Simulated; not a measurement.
# 1T-IrSe2 monolayer in a perpendicular field

Aim: how the 1T-IrSe2 monolayer screens a field along its normal, and what the field does to its bands. A positive field points along +c.

Method: plane-wave DFT, PBE-D3(BJ), built-in PAW (set soft_1); PAW set soft_1.

## (1) Starting point

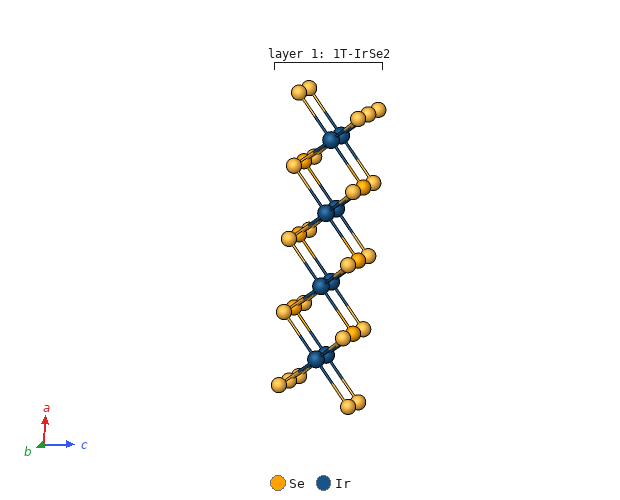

Start, viewed from the side, with the c axis across the page; selenium orange, iridium blue. 3×1×1 cells are drawn. Some periodic images of atoms are drawn too.

The cell holds 3 atoms: 2 Se and 1 Ir. Cell: a = 3.560 Å, b = 3.560 Å, c = 36.607 Å, α = 90.0°, β = 90.0°, γ = 120.0°. Vacuum lies along c.

## (2) Relaxing the slab

The starting cell is a guess, so the in-plane lattice and the atoms are relaxed first, with the slab cut off from its images along the normal.

Contents of input.yaml:

```yaml
crystal:
  lattice:
    - [3.560207, 0.0, 0.0]
    - [-1.7801035, 3.0832297047, 0.0]
    - [0.0, 0.0, 36.6072024301]
  atoms:
    - { symbol: Se, position: [0.6666666667, 0.3333333333, 0.4616577853] }
    - { symbol: Ir, position: [0.0, 0.0, 0.5], spin: 1.0 }
    - { symbol: Se, position: [0.3333333333, 0.6666666667, 0.5383422147] }
  periodic: [true, true, false]
magnetization:
  spin_polarized: true
kpoints:
  mp_grid: { grid: [12, 12, 1] }
hamiltonian:
  xc: pbe
  dispersion: d3bj
  pseudopotentials: { kind: paw, paw: { folder: soft_1 } }
scf:
  occupations: { method: fermi_dirac, width: 0.05 }
  convergence: { dr2_threshold: 1.0e-09 }
relax:
  f_tol: 0.004
  max_steps: 90
  cell: {}
output:
  write_potential: true
  write_density: true
  volumetric_format: npy
```

Launch:

```bash
$ dft run input.yaml --threads 2 --pin off --max-ram 3072MiB --backend cpu --events-out ev --progress --plain --runs-dir out
```

Numbers of over 12 decimals in the logs are rounded to 6 here.

What it wrote:

```text
Warning: relax.cell: scf.convergence.dr2_threshold = 1e-9 eV is looser than the 1.82899579361e-10 eV advised for a relaxation that steers and ends on the stress (1e-10 eV for each atom of the cell: 3, times the square of relax.cell.stress_2d_tol = 0.05 N/m over 12.8 Å (the atoms' height at the walk's start and 5 Å past either face), 3.904e-2 GPa, over a crystal's default 0.05). What an SCF threshold leaves in a stress goes as its square root, and in the free energy as the threshold itself, and one threshold admits the most on a small cell: [figures from the program's tests cut] Set scf.convergence.dr2_threshold to 1.82899579361e-10 eV or tighter. [rest of the remark cut]
Engine: dft, aarch64-unknown-linux-gnu
Pseudopotentials: kind: paw
Pseudopotential: Se, paw, valence charge 16, recommended cutoff 420 eV (normal), soft_1/Se.paw
Pseudopotential: Ir, paw, valence charge 17, recommended cutoff 420 eV (normal), soft_1/Ir.paw
Functional definition: PBE
  parameter kappa = 0.804
  parameter beta = 0.066725
  exchange = pbe_x(kappa = kappa, mu = beta*pi^2/3)
  correlation = pbe_c(beta = beta)
Crystal: 3 atoms, lattice volume = 401.835 Å³
Basis set: ecut = 420 eV, 7737 PW (Γ), exchange–correlation on 48×48×500 points (8 copies of the dense FFT grid, shifted against one another)
Bands: 30, of which v1, the nominal top of the filled ones, is band 25 counted from 1 (24 counted from 0)
Symmetry: 12 space group operations
Space group: P-3m1 (ITA 164), of the structure as read, at distance tolerance 7.4e-5 Å
Magnetic group: BNS 164.85 (UNI 1315), of the structure as read, at distance tolerance 7.4e-5 Å
k-points: 19 of 144
Non-local potential: Se, projectors of the file, l = 0: 2, l = 1: 2, l = 2: 3, l = 3: 1
Non-local potential: Ir, projectors of the file, l = 0: 3, l = 1: 2, l = 2: 2, l = 3: 1
PAW form: soft (Blöchl's): semilocal exchange-correlation on the pseudo side does not see the compensation charge
PAW one-centre angular grid: Se, 590 points (default); XC on 64 Gauss nodes
PAW one-centre angular grid: Ir, 590 points (default); XC on 64 Gauss nodes
Initial density: superposition of atomic densities (neutral atoms: chi_scale 0, normalization atom)
Starting moments: Σ|m| = 1 μB on 1 of 3 sites
Initial wavefunctions: pseudopotential atomic-orbital guess
Functional: x = pbe(κ = 0.804, μ = 0.219515), c = pbe(β = 0.066725)
iter 1 solved again at ethr=1.10e-3 eV; its pass at ethr=3.10e-3 eV (dr2=5.38e-1 eV) is discarded
SCF iter   1: F=—  HF=-22875.936930 eV  |F-HF|=—  |Δ(HF+E_count)|=         —  Δρ=9.91e-3 (↑9.91e-3 ↓7.07e-3)  dr2=5.47e-1  dr2_m=3.11e-2  M=0.976 μB ∫|m|=0.982 μB  β_m=0.30  ethr=1.10e-3  ⟨swp⟩=2.0  Hψ=9852  notcnv=0
Mixer restart at iter 1: flushing history
preconditioner: auto → LDOS  [metal: Δε(μ)=0.013 eV  Ē_g=9.486 eV  σ=0.050 eV  W_gap=0.06  n_scr=22 (ndim 8)  ℏωp=8.5 eV  f_vac=0.815  D(μ)=2.69/eV (n_scr^D=12)]
spin=Collinear: LDOS preconditioning applied to the charge; magnetization (m = ρ↑ − ρ↓) channel mixes plain (no charge-response kernel on spin).
SCF iter   2: F=—  HF=-22876.109855 eV  |F-HF|=—  |Δ(HF+E_count)|=   1.73e-1  Δρ=7.12e-3 (↑7.12e-3 ↓4.97e-3)  dr2=2.17e-1  dr2_m=2.15e-2  M=0.964 μB ∫|m|=0.972 μB  β_m=0.57  ethr=1.10e-3  ⟨swp⟩=3.7  Hψ=1994  notcnv=0  defer=6
SCF iter   3: F=—  HF=-22876.372911 eV  |F-HF|=—  |Δ(HF+E_count)|=         —  Δρ=3.49e-3 (↑3.32e-3 ↓3.49e-3)  dr2=9.77e-3  dr2_m=4.00e-2  M=0.627 μB ∫|m|=0.639 μB  β_m=0.57  ethr=4.43e-4  ⟨swp⟩=5.1  Hψ=2478  notcnv=0  defer=22
SCF iter   4: F=—  HF=-22876.381744 eV  |F-HF|=—  |Δ(HF+E_count)|=   8.83e-3  Δρ=1.97e-3 (↑1.97e-3 ↓1.65e-3)  dr2=1.63e-3  dr2_m=1.18e-2  M=0.554 μB ∫|m|=0.565 μB  β_m=0.79  ethr=1.99e-5  ⟨swp⟩=3.5  Hψ=2740  notcnv=0  defer=38
SCF iter   5: F=—  HF=-22876.382792 eV  |F-HF|=—  |Δ(HF+E_count)|=   1.05e-3  Δρ=9.20e-4 (↑6.14e-4 ↓9.20e-4)  dr2=1.99e-3  dr2_m=1.93e-3  M=0.401 μB ∫|m|=0.409 μB  β_m=0.73  ethr=3.33e-6  ⟨swp⟩=3.5  Hψ=2738  notcnv=0  defer=38
SCF iter   6: F=—  HF=-22876.382634 eV  |F-HF|=—  |Δ(HF+E_count)|=   1.58e-4  Δρ=4.87e-4 (↑4.02e-4 ↓4.87e-4)  dr2=4.64e-4  dr2_m=6.83e-4  M=0.335 μB ∫|m|=0.342 μB  β_m=0.87  ethr=3.33e-6  ⟨swp⟩=3.1  Hψ=2395  notcnv=0  defer=38
SCF iter   7: F=—  HF=-22876.382923 eV  |F-HF|=—  |Δ(HF+E_count)|=   2.88e-4  Δρ=2.02e-4 (↑1.74e-4 ↓2.02e-4)  dr2=1.38e-4  dr2_m=1.11e-4  M=0.201 μB ∫|m|=0.205 μB  β_m=0.87  ethr=9.46e-7  ⟨swp⟩=3.4  Hψ=2675  notcnv=0  defer=38
SCF iter   8: F=—  HF=-22876.383046 eV  |F-HF|=—  |Δ(HF+E_count)|=   1.24e-4  Δρ=1.49e-4 (↑7.99e-5 ↓1.49e-4)  dr2=2.14e-4  dr2_m=2.82e-5  M=0.075 μB ∫|m|=0.077 μB  β_m=0.85  ethr=2.81e-7  ⟨swp⟩=3.3  Hψ=2611  notcnv=0  defer=38
SCF iter   9: F=—  HF=-22876.383116 eV  |F-HF|=—  |Δ(HF+E_count)|=   6.96e-5  Δρ=5.53e-5 (↑3.32e-5 ↓5.53e-5)  dr2=2.51e-5  dr2_m=5.42e-6  M=-0.004 μB ∫|m|=0.004 μB  β_m=0.93  ethr=2.81e-7  ⟨swp⟩=3.0  Hψ=2565  notcnv=0  defer=38
SCF iter  10: F=—  HF=-22876.383121 eV  |F-HF|=—  |Δ(HF+E_count)|=   5.41e-6  Δρ=1.46e-5 (↑1.12e-5 ↓1.46e-5)  dr2=1.07e-6  dr2_m=5.29e-7  M=-0.014 μB ∫|m|=0.014 μB  β_m=0.90  ethr=5.12e-8  ⟨swp⟩=3.8  Hψ=2528  notcnv=0  defer=38
SCF iter  11: F=—  HF=-22876.383123 eV  |F-HF|=—  |Δ(HF+E_count)|=   2.05e-6  Δρ=6.39e-6 (↑4.69e-6 ↓6.39e-6)  dr2=8.01e-8  dr2_m=1.02e-7  M=-0.007 μB ∫|m|=0.007 μB  β_m=0.82  ethr=2.18e-9  ⟨swp⟩=3.5  Hψ=2636  notcnv=0  defer=38
SCF iter  12: F=—  HF=-22876.383124 eV  |F-HF|=—  |Δ(HF+E_count)|=   1.13e-7  Δρ=1.75e-6 (↑1.68e-6 ↓1.75e-6)  dr2=6.23e-9  dr2_m=9.94e-9  M=-0.002 μB ∫|m|=0.002 μB  β_m=0.82  ethr=1.63e-10  ⟨swp⟩=3.9  Hψ=2815  notcnv=0  defer=38
SCF iter  13: F=—  HF=-22876.383124 eV  |F-HF|=—  |Δ(HF+E_count)|=   5.68e-8  Δρ=3.37e-7 (↑3.37e-7 ↓2.70e-7)  dr2=4.63e-10  dr2_m=2.68e-10  M=-0.000 μB ∫|m|=0.000 μB  β_m=0.91  ethr=1.27e-11  ⟨swp⟩=4.1  Hψ=2961  notcnv=0  defer=38
SCF iter  14: F=-22876.383124 eV  HF=-22876.383124 eV  |F-HF|=6.77e-10  |Δ(HF+E_count)|=   8.62e-9  Δρ=4.37e-8 (↑4.31e-8 ↓4.37e-8)  dr2=1.49e-11  dr2_m=2.94e-12  M=0.000 μB ∫|m|=0.000 μB  ethr=1.00e-12  ⟨swp⟩=8.6  Hψ=9122  notcnv=0
WARN: the starting moments were not kept: the SCF closed with an absolute magnetisation of 8.4e-5 μB, where they sum to 1 μB in size (1 site). That is at most 0.1 of that sum. Measured as dr2_m measures the in/out step, that magnetisation stands 8.1e-10 eV from none, at or under the dr2_threshold of 1.0e-9 eV: it is no larger than a step whose dr2_m would equal this threshold. The system may hold no moment; this SCF  [...]
SCF 1 converged in 14 iterations: F = -22876.383124 eV  dr2 = 1.49e-11
[...]
Basis set: ecut = 420 eV, 8283 PW (Γ), exchange–correlation on 50×50×500 points (8 copies of the dense FFT grid, shifted against one another)
Initial wavefunctions: pseudopotential atomic-orbital guess (no wavefunctions were taken with the density)
iter 1 solved again at ethr=5.68e-7 eV; its pass at ethr=3.10e-3 eV (dr2=2.78e-4 eV) is discarded
SCF iter   1: F=—  HF=-22876.405659 eV  |F-HF|=—  |Δ(HF+E_count)|=         —  Δρ=2.10e-4 (↑2.10e-4 ↓2.10e-4)  dr2=2.70e-5  dr2_m=3.91e-13  M=0.000 μB ∫|m|=0.000 μB  β_m=0.65  ethr=5.68e-7  ⟨swp⟩=6.2  Hψ=11665  notcnv=0
preconditioner: auto → LDOS  [metal: Δε(μ)=0.014 eV  Ē_g=9.090 eV  σ=0.050 eV  W_gap=0.07  n_scr=18 (ndim 8)  ℏωp=8.2 eV  f_vac=0.825  D(μ)=5.28/eV (n_scr^D=16)]
spin=Collinear: LDOS preconditioning applied to the charge; magnetization (m = ρ↑ − ρ↓) channel mixes plain (no charge-response kernel on spin).
SCF iter   2: F=—  HF=-22876.424511 eV  |F-HF|=—  |Δ(HF+E_count)|=   1.89e-2  Δρ=7.38e-5 (↑7.38e-5 ↓7.38e-5)  dr2=4.13e-6  dr2_m=3.58e-13  M=0.000 μB ∫|m|=0.000 μB  β_m=0.56  ethr=5.51e-8  ⟨swp⟩=4.1  Hψ=2564  notcnv=0
SCF iter   3: F=—  HF=-22876.428671 eV  |F-HF|=—  |Δ(HF+E_count)|=   4.16e-3  Δρ=2.00e-5 (↑2.00e-5 ↓2.00e-5)  dr2=9.07e-7  dr2_m=2.50e-13  M=0.000 μB ∫|m|=0.000 μB  β_m=0.78  ethr=8.43e-9  ⟨swp⟩=3.6  Hψ=2220  notcnv=0
SCF iter   4: F=—  HF=-22876.429256 eV  |F-HF|=—  |Δ(HF+E_count)|=   5.85e-4  Δρ=3.61e-6 (↑3.61e-6 ↓3.61e-6)  dr2=8.98e-8  dr2_m=1.35e-13  M=0.000 μB ∫|m|=0.000 μB  β_m=0.75  ethr=1.85e-9  ⟨swp⟩=3.3  Hψ=2111  notcnv=0  defer=4
SCF iter   5: F=—  HF=-22876.429256 eV  |F-HF|=—  |Δ(HF+E_count)|=   4.44e-8  Δρ=8.13e-7 (↑8.11e-7 ↓8.13e-7)  dr2=3.69e-8  dr2_m=8.63e-14  M=0.000 μB ∫|m|=0.000 μB  β_m=0.84  ethr=1.83e-10  ⟨swp⟩=4.3  Hψ=2606  notcnv=0  defer=12
SCF iter   6: F=—  HF=-22876.429258 eV  |F-HF|=—  |Δ(HF+E_count)|=   2.29e-6  Δρ=3.19e-7 (↑3.18e-7 ↓3.19e-7)  dr2=6.57e-9  dr2_m=4.53e-14  M=0.000 μB ∫|m|=0.000 μB  β_m=0.92  ethr=7.54e-11  ⟨swp⟩=2.4  Hψ=1617  notcnv=0  defer=16
iter 7 met the thresholds in force, and the SCF goes on: an eigenvalue changes by 3.20 meV, over its tolerance of 0.06 meV (output.eigenvalues, Limitations)
SCF iter   7: F=-22876.429259 eV  HF=-22876.429259 eV  |F-HF|=1.64e-9  |Δ(HF+E_count)|=   3.76e-7  Δρ=9.64e-8 (↑9.60e-8 ↓9.64e-8)  dr2=5.38e-10  dr2_m=1.44e-14  M=0.000 μB ∫|m|=0.000 μB  β_m=0.90  ethr=2.04e-12  ⟨swp⟩=18.5  Hψ=9813  notcnv=0
iter 8 met the thresholds in force, and the SCF goes on: an eigenvalue changes by 3.09 meV, over its tolerance of 0.05 meV (output.eigenvalues, Limitations)
SCF iter   8: F=-22876.429259 eV  HF=-22876.429259 eV  |F-HF|=1.64e-9  |Δ(HF+E_count)|=  4.80e-10  Δρ=3.33e-8 (↑3.32e-8 ↓3.33e-8)  dr2=4.93e-11  dr2_m=6.17e-15  M=0.000 μB ∫|m|=0.000 μB  β_m=1.00  ethr=1.10e-12  ⟨swp⟩=8.1  Hψ=6596  notcnv=0
Mixer restart at iter 8: flushing history
SCF iter   9: F=-22876.429259 eV  HF=-22876.429259 eV  |F-HF|=1.13e-10  |Δ(HF+E_count)|=   1.57e-9  Δρ=2.78e-8 (↑2.78e-8 ↓2.72e-8)  dr2=6.46e-11  dr2_m=3.03e-15  M=0.000 μB ∫|m|=0.000 μB  ethr=1.00e-12  ⟨swp⟩=8.2  Hψ=6834  notcnv=0
the starting moments were not kept: the SCF closed with an absolute magnetisation of 6.6e-7 μB, where they sum to 1 μB in size (1 site). That is at most 0.1 of that sum. Measured as dr2_m measures the in/out step, that magnetisation stands 4.8e-14 eV from none, at or under the dr2_threshold of 1.0e-9 eV: it is no larger than a step whose dr2_m would equal this threshold.
SCF 6 converged in 9 iterations: F = -22876.429259 eV  dr2 = 6.46e-11
relax step   6: F+E_penalty+E_count = -22876.42925866 eV  Δ(F+E_penalty+E_count) = -8.152e-4 eV  max|allowed force component| = 4.470e-4 eV/Å  Δτ_max = 0.0000 Å  P = -0.005 N/m  Ω = 425.700 Å³  fix = [c, alpha, beta]  reactions: c -0.000 N/m  stress off target by 4.50e-3 N/m on what of the cell is left free  SCF on the basis re-selected at this cell (its energy is not comparable with the rows above)  (9 SCF iters)
basis re-selected at this cell: Δ(F+E_penalty+E_count) = -8.152e-4 eV, ΔP = -0.000 N/m vs the last step (what re-selecting the basis moved, of the pressure what is left beyond the Pulay correction that the steps carried, after the strain that the cell walked since its last selection, with what the two solves' SCF thresholds leave and, on support functions, any second-order correction that the steps lacked; it is no measure of the basis error at this ecutwfc). The dense FFT grid was sized anew with the basis: this SCF ran on 25×25×250 points, the steps before it on 24×24×250, so part of this shift can come from that change (see relax.cell in the input reference). [rest of the remark cut]
SCF converged after 9 iterations
an eigenvalue changed by more than its tolerance at an iteration that met the thresholds in force, so the SCF went on 2 times, its first undamped step at iteration 8: the last check found none over its tolerance
Magnetization: 0.0000 μB (24.5000 up, 24.5000 down)
Absolute magnetization: 0.0000 μB (∫|ρ↑−ρ↓|, with the PAW one-centre terms)
Spin contamination: 0.0000 ħ² per cell (⟨S²⟩ above its minimum at these occupations)
Per-site moments (μB) at R_I (Å): [(1.2464447037929333e-7, 1.029821), (2.242032616757715e-7, 1.029821), (1.2464447032380505e-7, 1.029821)]
Free energy (F): -22876.429259 eV
Harris-Foulkes:  -22876.429259 eV  (|F-HF|=1.13e-10)
Internal energy: -22876.388193 eV  (E = F + TS)
E sigma→0 (E₀):  -22876.408726 eV
Entropy (-TS):   -0.041065 eV (-13.688 meV/atom)
Fermi energy:    -5.302251 eV
--- Per-component energies (eV) ---
  E_band       = -1790.473799
  E_kinetic    = 761.723383
  E_local      = -152523.105147  (includes V_loc(G=0)·N_el)
  E_nonlocal   = -517.016314
  E_hartree    = 75791.566548
  E_xc         = -399.681308
  E_vxc        = -436.369044  (∫ρ·V_xc dr)
  E_paw        = -13526.466365  (= ΣΔE_a)
  E_vpaw       = -658.841269  (= ΣTr[D̂ρ^β])
  E_aug_tail   = -0.000364  (compensation charges beyond the density's cutoff)
  E_ewald      = 67537.463058
  E_disp       = -0.871684  (pairwise vdW)
  E_smearing   = -0.041065  (= −TS)
  E_closure    = 0.000000  (closes the sum)
  Σ components = -22876.429259   (vs F -22876.429259, Δ=0.00e0)
--- Forces (eV/Å), atoms counted from 1 ---
  atom   1  Se    -0.00000000     0.00000000    -0.00044699
  atom   2  Ir     0.00000000    -0.00000000     0.00000000
  atom   3  Se     0.00000000    -0.00000000     0.00044699
  max |Σ_I F_I| component: 2.31e-18 eV/Å
--- 2D stress c σ (N/m, compression-positive) ---
       -0.004503      -0.000000       0.000000
       -0.000000      -0.004503       0.000000
        0.000000       0.000000      -0.000000
  P = ½ c Tr σ = -0.0045 N/m
--- Band table (eV; the first three rows and the last of 38) ---
  k-point 0 ↑: bands = [... 21 lower, -6.3059, -6.0165, -5.4990, -5.4990, -1.8235, -1.8235, -0.9479, -0.4127, ... 1 higher]
  k-point 1 ↑: bands = [... 21 lower, -6.4319, -6.1516, -5.4060, -5.2614, -2.3765, -1.9562, -0.7228, -0.2958, ... 1 higher]
  k-point 2 ↑: bands = [... 21 lower, -6.8141, -5.8666, -5.2900, -5.1212, -3.1977, -2.1988, -0.2361, 0.0131, ... 1 higher]
  k-point 18 ↓: bands = [... 21 lower, -7.8993, -7.0073, -5.6087, -5.6087, -3.0143, -3.0143, 0.9501, 2.6892, ... 1 higher]
  the weakly bound empty levels are not read free of the cell's end (no_gap_told)
--- Relaxed structure (5 steps of the walk, 5 accepted, 1 SCFs on fresh bases) ---
  F+E_penalty+E_count = -22876.42925866 eV   max|allowed force component| = 4.470e-4 eV/Å   (the final SCF, on the basis selected at the relaxed cell)
  cell:  # Å, volume = 425.6995 Å³
    - [3.664401, 0.0, 0]
    - [-1.832200, 3.173464, 0]
    - [0, 0, 36.6072024301]
  atoms:
    - { symbol: Se, position: [0.666667, 0.333333, 0.463793] }
    - { symbol: Ir, position: [0, 0, 0.5] }
    - { symbol: Se, position: [0.333333, 0.666667, 0.536207] }
```

The job ended after 2.1 min (2 threads of Arm Neoverse V1, shared host; peak memory 0.88 GiB).

The steps of the relaxation:

```
step  energy less that of the first step (eV)  largest force component (eV/Å)  volume (Å³)
   1                                   0.0000                          0.0946       401.83
   2                                  -0.0412                          0.0155       418.20
   3                                  -0.0445                          0.0858       426.67
   4                                  -0.0451                          0.0408       426.19
   5                                  -0.0453                          0.0009       425.70
  6*                                  -0.0461                          0.0004       425.70
```

Relaxation steps marked * repeat the geometry before them on a plane-wave basis chosen anew for their cell, so energy and pressure can jump there.

The run keeps the 12 symmetry operations that it works with, so distortions that break them were not tested.

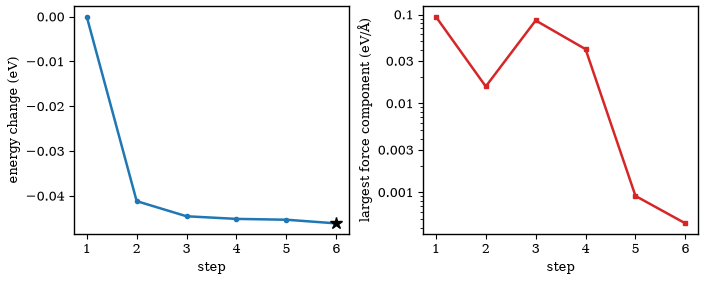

Energy and largest force along the relaxation. Stars mark steps on a basis chosen anew.

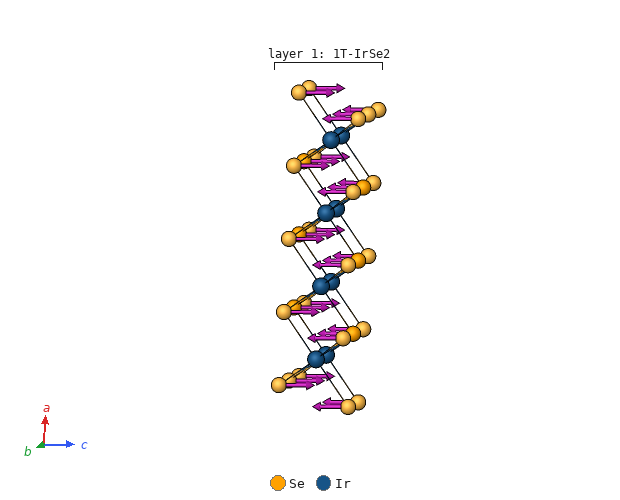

Displacements in the relaxation, exaggerated, measured against the changing cell; the longest in the cell stands for 0.08 Å. 3×1×1 cells are drawn. Some periodic images of atoms are drawn too.

```
cell as run  before  after  change
      a (Å)   3.560  3.664  +2.9 %
      b (Å)   3.560  3.664  +2.9 %
```

The atoms that moved most (Å, along periodic axes as changes of fractional coordinates times the final cell, across vacuum about the mean position):

```
atom     dx     dy      dz  length
 Se1  0.000  0.000   0.078   0.078
 Se3  0.000  0.000  -0.078   0.078
```

Final coordinates:

```xyz
3
Lattice="3.6644 0.0000 0.0000 -1.8322 3.1735 0.0000 0.0000 0.0000 36.6072" Properties=species:S:1:pos:R:3
Se    1.8322    1.0578   16.9782
Ir    0.0000    0.0000   18.3036
Se    0.0000    2.1156   19.6290
```

Numbers from this step:

```
energy at zero smearing : -22876.4087 eV
```

The lattice constant a goes from 3.560 to 3.664 Å.

(Continued in part 2 of 2.)

[Logs are printed without paths, hosts, clocks, repeated set-up lines and the standing remarks that a program may print on its own settings, such as how far it seeks lower states.]

[Hosts, paths, dates, database ids (printed as entryN), source tags and the programs' standing remarks are cut or masked in the printed files.]

[Maps of the electrostatic potential energy from the program leave out the sawtooth potential of an applied field or a dipole correction, so their vacuum need not be flat; planar profiles and work functions include it.]
